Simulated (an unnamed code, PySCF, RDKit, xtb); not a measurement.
# C2HSe+: a search for the lowest isomer, part 2 of 2

Only the formula C2HSe+ is given (charge +1). Aim: find the structure of lowest free energy at 298.15 K, then its properties.

xtb, the unnamed code and PySCF; isolated molecules.

### Step 12. Density, orbitals and dipole (PBE0/def2-TZVPD)

The input, input.yaml:

```yaml
crystal:
  periodic: [false, false, false]
  atoms:
    - {symbol: C, position_ang: [0.000000, 0.000000, -0.787403]}
    - {symbol: C, position_ang: [0.000000, 0.000000, 0.461908]}
    - {symbol: Se, position_ang: [0.000000, 0.000000, 2.190169]}
    - {symbol: H, position_ang: [0.000000, 0.000000, -1.864674]}
basis:
  gaussian:
    orbitals: def2-TZVPD
total_charge: 1
magnetization:
  spin_polarized: true
  initial_magnetization: 2
hamiltonian:
  xc: {name: PBE0}
output:
  forces: true
  orbitals: {seedname: orbitals}
```

The run is started by

```bash
dft run input.yaml --threads 1 --pin off --max-ram 2610MiB --events-out events.jsonl --progress --plain --runs-dir runs
```

Standard output (excerpt; [...] marks lines left out):

```text
Warning: RAYON_NUM_THREADS=1 ignored (pool sized by the plan → 1); use --threads N
Functional definition: PBE0
  name "PBE0"
[...]
852 factors; their error is unknown
[...]
mean field -67418.64284969 eV, -2477.5894267287 hartree, gradient 2.6e-5 eV, S^2 2.060677; 0 other end points of the search recorded, 0 dependent functions left out
[...]
reference -67418.64287311 eV, -2477.5894275895 hartree; 24, 22 occupied and 116, 118 virtual orbitals, 852 factors
Total energy: -67418.64287311 eV, -2477.5894275895 hartree
Atom 0 at     0.000000     0.000000    -0.787403 Å, force     0.000000     0.000000     0.753876 eV/Å
Atom 1 at     0.000000     0.000000     0.461908 Å, force    -0.000000    -0.000000    -0.312664 eV/Å
Atom 2 at     0.000000     0.000000     2.190169 Å, force     0.000000     0.000000    -0.500965 eV/Å
Atom 3 at     0.000000     0.000000    -1.864674 Å, force    -0.000000    -0.000000     0.059753 eV/Å
Dipole moment:    -0.000000    -0.000000    -0.636787 e Å
```

It took 6.9 s on 1 thread of Arm Neoverse V2, shared host.

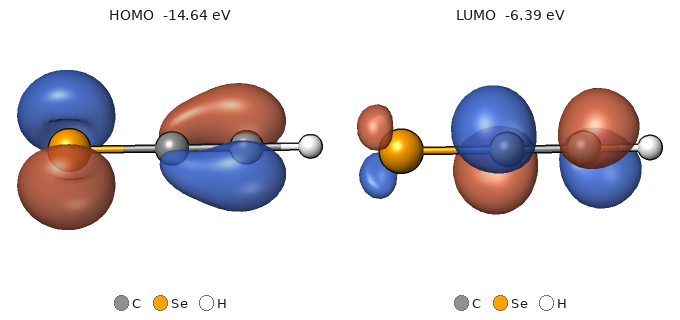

Frontier orbitals of this run (spin up), surfaces at ±0.2 Å^-3/2.

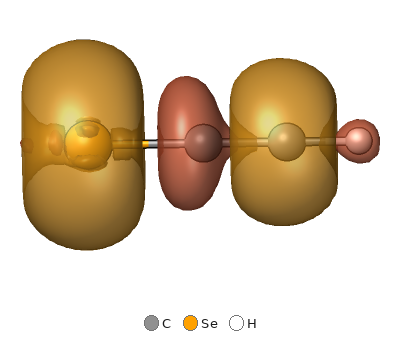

Spin density, surfaces at ±0.03 e/Å³.

### Step 13. Frequencies after a tight-binding relaxation (GFN2-xTB)

The input, start.xyz:

```xyz
4
c248at
C      0.000000     0.000000    -0.787403
C      0.000000     0.000000     0.461908
Se     0.000000     0.000000     2.190169
H      0.000000     0.000000    -1.864674
```

The run is started by

```bash
xtb start.xyz --gfn 2 --ohess tight --chrg 1 --uhf 2
```

Standard output (excerpt; [...] marks lines left out):

```text
* xtb version 6.7.1
[...]
          :  # basis functions                  19          :
[...]
          :  # electrons                        14          :
[...]
          :  Hamiltonian                  GFN2-xTB          :
[...]
          :  net charge                          1          :
          :  unpaired electrons                  2          :
[...]
   *** convergence criteria satisfied after 11 iterations ***
[...]
   *** GEOMETRY OPTIMIZATION CONVERGED AFTER 5 ITERATIONS ***
[...]
   *** convergence criteria satisfied after 3 iterations ***
[...]
         ::                     SUMMARY                     ::
         :::::::::::::::::::::::::::::::::::::::::::::::::::::
         :: total energy              -7.358521514341 Eh    ::
         :: gradient norm              0.000141813944 Eh/a0 ::
         :: HOMO-LUMO gap              5.245168957551 eV    ::
         ::.................................................::
         :: SCC energy                -7.496763574159 Eh    ::
         :: -> isotropic ES            0.116449863415 Eh    ::
         :: -> anisotropic ES         -0.012894709441 Eh    ::
         :: -> anisotropic XC          0.010259665450 Eh    ::
         :: -> dispersion             -0.001624023647 Eh    ::
         :: repulsion energy           0.138242059817 Eh    ::
         :: add. restraining           0.000000000000 Eh    ::
         :: total charge               1.000000000000 e     ::
         :::::::::::::::::::::::::::::::::::::::::::::::::::::
[...]
         8        1.0000           -0.6274178             -17.0729 (HOMO)
         9                         -0.4346612             -11.8277 (LUMO)
[...]
     #   Z          covCN         q      C6AA      α(0)
     1   6          1.923     0.048    29.881     8.828
Molecule has the following symmetry elements: (Cinf) (sigma)
It seems to be the Cinfv point group
     2   6          1.961     0.017    30.637     8.939
     3  34          0.995     0.716   205.109    25.098
     4   1          0.927     0.219     1.006     1.569
[...]
          | TOTAL ENERGY               -7.358521514341 Eh   |
          | TOTAL ENTHALPY             -7.336310758904 Eh   |
          | TOTAL FREE ENERGY          -7.365070865872 Eh   |
          | GRADIENT NORM               0.000142039359 Eh/α |
[...]
```

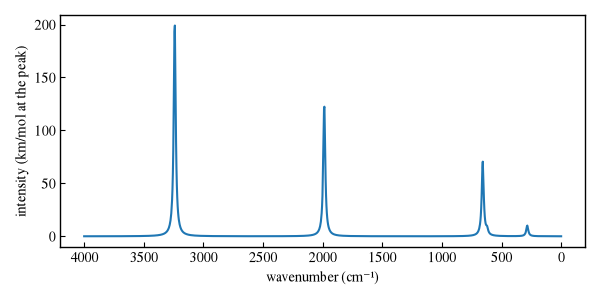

Harmonic infrared spectrum, unscaled, lines broadened by 10 cm⁻¹.

### Step 14. Electronic excitations (TD-B3LYP/def2-SVPD)

The input, job.py:

```python
# [CH+]=C=[Se]
from pyscf import gto, dft, tdscf

mol = gto.M(
    atom='C 0.000000 0.000000 -0.787403; C 0.000000 0.000000 0.461908; Se 0.000000 0.000000 2.190169; H 0.000000 0.000000 -1.864674',
    basis='def2-svpd',
    verbose=3,
    charge=1,
    spin=2,
    max_memory=1860,
)

calc0 = dft.UKS(mol, xc='b3lyp')
calc0 = calc0.density_fit(auxbasis='def2-universal-jkfit')
calc0.grids.level = 2
calc0.max_cycle = 100
calc0.kernel()
if not calc0.converged:
    calc0 = calc0.newton().run(calc0.mo_coeff, calc0.mo_occ)

etot = calc0.e_tot
print('E(%s) = %.9f' % ('B3LYP', etot))

td = tdscf.TDA(calc0)
td.nstates = 5
td.kernel()
td.analyze()
roots = td.e * 27.211386
osc = td.oscillator_strength()
print('state   eV      nm      f')
for i, (w, f) in enumerate(zip(roots, osc), 1):
    print('%3d %9.4f %8.1f %9.5f' % (i, w, 1239.842 / w, f))
```

The run is started by

```bash
OMP_NUM_THREADS=1 python job.py
```

Standard output:

```text
WARN: HOMO -0.249515439917669 >= LUMO -0.249515439917678

converged SCF energy = -2477.63003921221  <S^2> = 2.0407174  2S+1 = 3.0270232
E(B3LYP) = -2477.630039212
Excitation energies (eV)
[2.87625809 2.87625896 2.97577162 4.25344557 5.76888578]

** Excitation energies and oscillator strengths **
state   eV      nm      f
  1    2.8763    431.1   0.00000
  2    2.8763    431.1   0.00000
  3    2.9758    416.6   0.00000
  4    4.2534    291.5   0.07604
  5    5.7689    214.9   0.01148
```

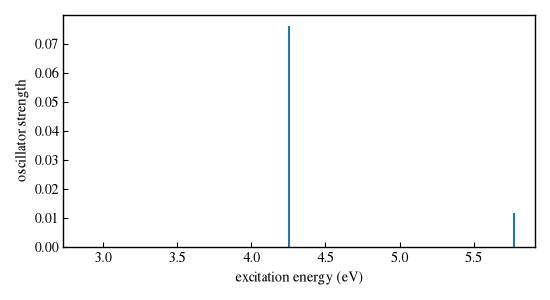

Vertical excitations as sticks.

The roots found:

```
excited state  energy (eV)  strength
            1        2.876    0.0000
            2        2.876    0.0000
            3        2.976    0.0000
            4        4.253    0.0760
            5        5.769    0.0115
```

### Step 15. One electron fewer at the same geometry (PBE0/def2-TZVPD)

The input, input.yaml:

```yaml
basis:
  gaussian: {orbitals: def2-TZVPD}
crystal:
  periodic: [false, false, false]
  atoms:
    - {symbol: C, position_ang: [0.000000, 0.000000, -0.787403]}
    - {symbol: C, position_ang: [0.000000, 0.000000, 0.461908]}
    - {symbol: Se, position_ang: [0.000000, 0.000000, 2.190169]}
    - {symbol: H, position_ang: [0.000000, 0.000000, -1.864674]}
total_charge: 2
magnetization: {spin_polarized: true, initial_magnetization: 1}
hamiltonian: {xc: {name: PBE0}}
```

The run is started by

```bash
dft run input.yaml --threads 1 --pin off --max-ram 2610MiB --events-out events.jsonl --progress --plain --runs-dir runs
```

Standard output:

```text
Warning: RAYON_NUM_THREADS=1 ignored (pool sized by the plan → 1); use --threads N
[... 2 set-up lines as earlier in the session ...]
  parameter a = 0.25
  parameter kappa = 0.804
  parameter beta = 0.06672455060314922
  exchange = (1 - a)*pbe_x(kappa = kappa, mu = beta*pi^2/3) + a*exact_x
  correlation = pbe_c(beta = beta)
852 factors; their error is unknown
mean field evaluation 1: about -67371.9757 eV, gradient 7.1e1 eV
mean field evaluation 2: about -67262.3913 eV, gradient 1.4e2 eV
mean field evaluation 4: about -67400.9500 eV, gradient 7.2e0 eV
mean field evaluation 8: about -67401.2157 eV, gradient 2.0e-1 eV
mean field evaluation 16: about -67401.2364 eV, gradient 4.2e-3 eV
mean field evaluation 32: about -67401.4932 eV, gradient 2.4e-1 eV
mean field -67401.52220803 eV, -2476.9602547523 hartree, gradient 1.1e-5 eV, S^2 0.914380; 2 other end points of the search recorded, 0 dependent functions left out
reference -67401.52223210 eV, -2476.9602556370 hartree; 23, 22 occupied and 117, 118 virtual orbitals, 852 factors
Total energy: -67401.52223210 eV, -2476.9602556370 hartree
```

Run time: 16 s. Hardware: 1 thread of Arm Neoverse V2, shared host.

Difference from the parent: 17.12 eV. Only this spin of the product was run; a higher spin can lie lower.

### Step 16. One electron more at the same geometry (PBE0/def2-TZVPD)

input.yaml: that of step 15 with these lines changed.

```diff
@@ -1,3 +1 @@
-basis:
-  gaussian: {orbitals: def2-TZVPD}
 crystal:
@@ -9,4 +7,6 @@
     - {symbol: H, position_ang: [0.000000, 0.000000, -1.864674]}
-total_charge: 2
+basis:
+  gaussian: {orbitals: def2-TZVPD}
 magnetization: {spin_polarized: true, initial_magnetization: 1}
 hamiltonian: {xc: {name: PBE0}}
+scf: {lower_state_search: off}
```

The run is started by

```bash
dft run input.yaml --threads 1 --pin off --max-ram 2610MiB --events-out events.jsonl --progress --plain --runs-dir runs
```

Standard output (excerpt; [...] marks lines left out):

```text
Warning: RAYON_NUM_THREADS=1 ignored (pool sized by the plan → 1); use --threads N
[... 2 set-up lines as earlier in the session ...]
[...]
852 factors; their error is unknown
[...]
mean field -67427.38244229 eV, -2477.9106008327 hartree, gradient 5.9e-6 eV, S^2 0.772100; 0 other end points of the search recorded, 0 dependent functions left out
reference -67427.38247110 eV, -2477.9106018916 hartree; 24, 23 occupied and 116, 117 virtual orbitals, 852 factors
Total energy: -67427.38247110 eV, -2477.9106018916 hartree
Checks for a lower state left out: stability, starts, cluster_reference, orbital_swaps, neighbouring_geometries, increment
```

Wall time 3.9 s (1 thread of Arm Neoverse V2, shared host).

Parent less the species with the added electron: 8.74 eV.

### Step 17. The singlet at the same geometry (PBE0/def2-TZVPD)

The input, input.yaml:

```yaml
crystal:
  periodic: [false, false, false]
  atoms:
    - symbol: C
      position_ang: [0.000000, 0.000000, -0.787403]
    - symbol: C
      position_ang: [0.000000, 0.000000, 0.461908]
    - symbol: Se
      position_ang: [0.000000, 0.000000, 2.190169]
    - symbol: H
      position_ang: [0.000000, 0.000000, -1.864674]
basis:
  gaussian: {orbitals: def2-TZVPD}
total_charge: 1
hamiltonian: {xc: pbe0}
```

The run is started by

```bash
dft run input.yaml --threads 1 --pin off --max-ram 2610MiB --events-out events.jsonl --progress --plain --runs-dir runs
```

Standard output (excerpt; [...] marks lines left out):

```text
Warning: RAYON_NUM_THREADS=1 ignored (pool sized by the plan → 1); use --threads N
[... 7 set-up lines as earlier in the session ...]
852 factors; their error is unknown
mean field evaluation 1: about -67397.9890 eV, gradient 8.4e1 eV
mean field evaluation 2: about -67324.5938 eV, gradient 1.7e2 eV
mean field evaluation 4: about -67416.1418 eV, gradient 2.0e1 eV
mean field evaluation 8: about -67417.2010 eV, gradient 3.2e-2 eV
mean field evaluation 16: about -67417.4890 eV, gradient 3.5e-5 eV
mean field -67417.48902567 eV, -2477.5470244781 hartree, gradient 3.5e-5 eV, S^2 0.000000; 1 other end points of the search recorded, 0 dependent functions left out
reference -67417.48904810 eV, -2477.5470253024 hartree; 23, 23 occupied and 117, 117 virtual orbitals, 852 factors
Total energy: -67417.48904810 eV, -2477.5470253024 hartree
```

Wall time 4.8 s (1 thread of Arm Neoverse V2, shared host).

It lies 1.15 eV above the triplet.

### Step 18. Stability of the SCF solution (PBE0/def2-SVP)

The input, run.py:

```python
from pyscf import gto, dft

mol = gto.Mole()
mol.atom = [
    ('C', (0.000000, 0.000000, -0.787403)),
    ('C', (0.000000, 0.000000, 0.461908)),
    ('Se', (0.000000, 0.000000, 2.190169)),
    ('H', (0.000000, 0.000000, -1.864674)),
]
mol.basis = 'def2-svp'
mol.max_memory = 1860
mol.spin = 2
mol.verbose = 3
mol.charge = 1
mol.build()

mf = dft.UKS(mol, xc='pbe0')
mf = mf.density_fit(auxbasis='def2-universal-jkfit')
mf.grids.level = 3
mf.max_cycle = 100
mf.kernel()
if not mf.converged:
    mf = mf.newton().run(mf.mo_coeff, mf.mo_occ)

etot = mf.e_tot
print('E = %.10f Eh' % etot)
mo_i, mo_e, stable_i, stable_e = mf.stability(internal=True, external=True, return_status=True)
print('stable: internal', stable_i, 'external', stable_e)
```

The run is started by

```bash
OMP_NUM_THREADS=1 python run.py
```

Standard output:

```text
WARN: HOMO -0.251709988117308 >= LUMO -0.251709988117311

converged SCF energy = -2477.21036076754  <S^2> = 2.0585976  2S+1 = 3.038814
E = -2477.2103607675 Eh
<class 'pyscf.df.df_jk.DFUKS'> wavefunction is stable in the internal stability analysis
<class 'pyscf.df.df_jk.DFUKS'> wavefunction is stable in the real -> complex stability analysis
<class 'pyscf.df.df_jk.DFUKS'> wavefunction has an UHF/UKS -> GHF/GKS instability
stable: internal True external False
```

The stability test raises a flag; for an open shell a flag towards a general spinor solution can be the free rotation of the spin.

### Step 19. Outcome

This closing draws on all 2 parts.

| quantity | value |
| --- | --- |
| lowest structure found | [CH+]=C=[Se], triplet, C∞v |
| next finalist | [CH+]=C=[Se], singlet, 21.4 kcal/mol higher in G |
| share at equilibrium, among the finalists | 100.0 % |
| funnel | 9 starts, 4 minima at GFN2-xTB, 7 screening runs, 3 relaxed, 3 ranked |
| harmonic wavenumbers, lowest and highest (B3LYP/6-31G*) | 302 and 3388 cm⁻¹ |
| rotational constants, same geometry | 0.1364 cm⁻¹ |
| HOMO energy (highest over α and β) (PBE0/def2-TZVPD) | -14.64 eV |
| LUMO energy (lowest over α and β) (PBE0/def2-TZVPD) | -10.96 eV |
| lowest excitation (TD-B3LYP/def2-SVPD) | 2.88 eV (f = 0.000) |
| vertical ionisation energy (to the doublet ion of charge +2) | 17.12 eV |
| vertical recombination energy (electron added) | 8.74 eV |
| vertical singlet less triplet | +1.15 eV |

**Reading.** The lowest structure found is `[CH+]=C=[Se]`. The margin of 21.4 kcal/mol over the next finalist is beyond the usual error of the last level; it says nothing of structures that weren't ranked. r2SCAN-D4/def2-SVP, B3LYP/6-31G*, HF/def2-TZVPP and MP2/def2-TZVPP already put its bonding pattern lowest among the structures in one piece. The closed-shell singlet of the same pattern is poorly described by one determinant, so the gap to it is too large. The stability test raises a flag; for an open shell a flag towards a general spinor solution can be the free rotation of the spin. The search is not exhaustive (a finite list of starts, one conformer a finalist), so a lower isomer can't be ruled out.
